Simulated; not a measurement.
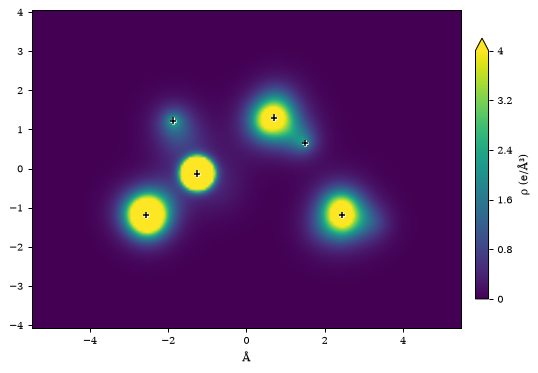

The total electron density on a plane through atoms (crosses mark nuclei in the plane).

Theory: RKS PBE0-D4/def2-TZVPP.

Candidates:
A. CH4ClGaO
B. H4OSi···SiH4
C. H4OSi···NH3···NH3

Question: Which system is this?

Answer: Candidate C: H4OSi···NH3···NH3 on the plane of atoms H5, Si1 and O7, which holds Si, N, H and O. Si1···N2 (2.43 Å): the density falls to about 0.23 e/Å³ on the way. Si–O (1.68 Å): the density is about 1.1 e/Å³ at the midpoint.

Time and hardware: 3 timed runs behind this (PBE0-D4/def2-TZVPP; inputs of 8 to 14 atoms) took 1.7 to 3.7 s of wall time each, on 4 to 8 threads of Arm Neoverse V1. The hosts were shared, and the program was a development build.
